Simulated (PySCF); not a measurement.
# C5H11NOSi2: what the fields show

Input

```
{"job": {"kind": "nmr", "xc": "PBE0", "basis": "pcSseg-1"}, "charge": 0, "multiplicity": 1}
C      0.801640     0.284181     2.964409
C      0.589026     0.480434     1.795885
Si     0.318276     0.683177    -0.031256
Si     1.700743    -0.623874    -1.353900
N      3.045996     0.435534    -1.631317
C     -1.504358     0.042667    -0.316689
C     -2.542822     0.696290     0.575023
C     -1.389361    -1.405828    -0.147236
O     -0.686181    -2.125242    -0.824457
H      0.977883     0.124969     3.990189
H      0.198270     2.147244    -0.199301
H      1.207717    -0.872418    -2.708689
H      2.087454    -1.891140    -0.716267
H      3.511218     0.860572    -0.845489
H      3.739180     0.147992    -2.303248
H     -1.702553     0.260400    -1.368465
H     -2.318719     0.499821     1.621285
H     -2.545839     1.773509     0.427595
H     -3.542719     0.320315     0.358706
H     -1.950000    -1.827926     0.710185
```

Launched as:

```sh
OMP_NUM_THREADS=1 python probes_run.py task.json out
```

Geometry: GFN2-xTB.

Method: PBE0/pcSseg-1, SCF density, gas phase, non-relativistic (PySCF).

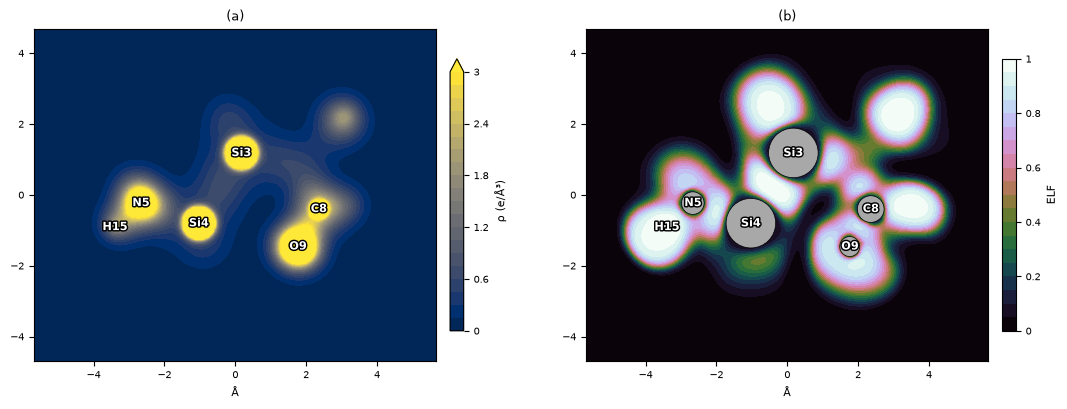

Figure 1. (a) electron density; (b) electron localisation function on the plane of atoms Si3, Si4 and N5. Grey discs cover the atomic cores in the ELF map.

> Describe what can be read from this map.

Atoms in the plane: Si, N, C, O and H. C–O (1.21 Å): the density is about 3.3 e/Å³ at the midpoint; the ELF peaks at about 0.85 between the atoms: a short, multiple covalent bond. Si–N (1.73 Å): ρ is about 1.1 e/Å³ halfway; the ELF peaks at about 0.90 between the atoms (a shared but strongly polarised pair). Si–Si (2.32 Å): ρ at the midpoint is about 0.68 e/Å³; the ELF peaks at about 1 between the atoms (localised, covalent bonding). N–H (1.01 Å): the density is about 2.8 e/Å³ at the midpoint; the ELF climbs to about 1 towards the hydrogen, as it does in any bond to H; a covalent bond by its length. The ELF also peaks beside O9, away from the bonds: lone-pair regions.

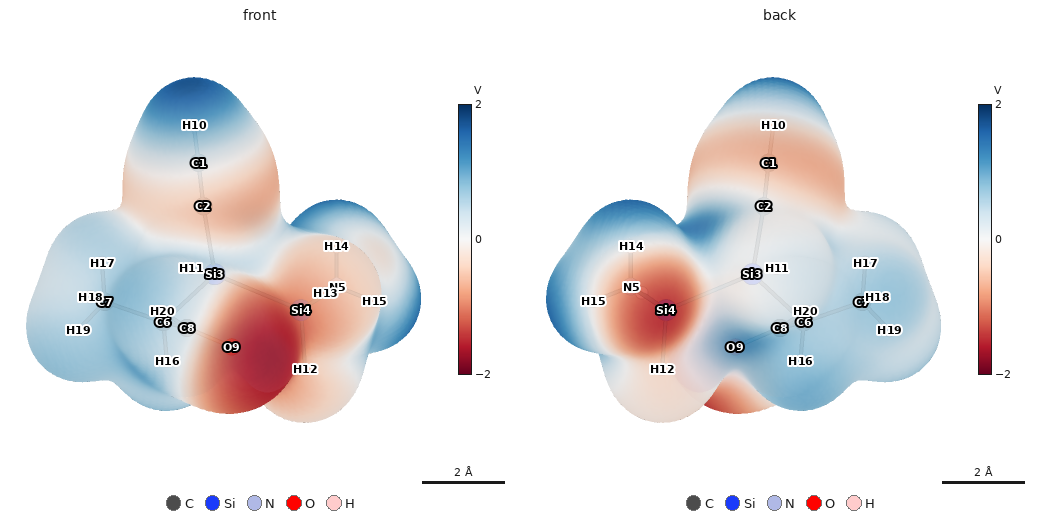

Figure 2. The molecular electrostatic potential painted on the density surface at 0.002 e/bohr³, seen from the front and from behind; red is negative and blue positive.

> Where is the surface potential most negative and most positive?

The most negative region (about −1.7 V) lies over O9, the most positive (about +1.7 V) over H10. O9 is a likely acceptor of a hydrogen bond.

> What dipole moment does the calculation give?

Its dipole moment is 1.93 D.

Timing: the PBE0/pcSseg-1 NMR shielding run behind this (20 atoms in its input) took 1.9 min of wall time on one thread of Arm Neoverse N1, with a peak memory of 1.1 GiB. The host was shared with other jobs.
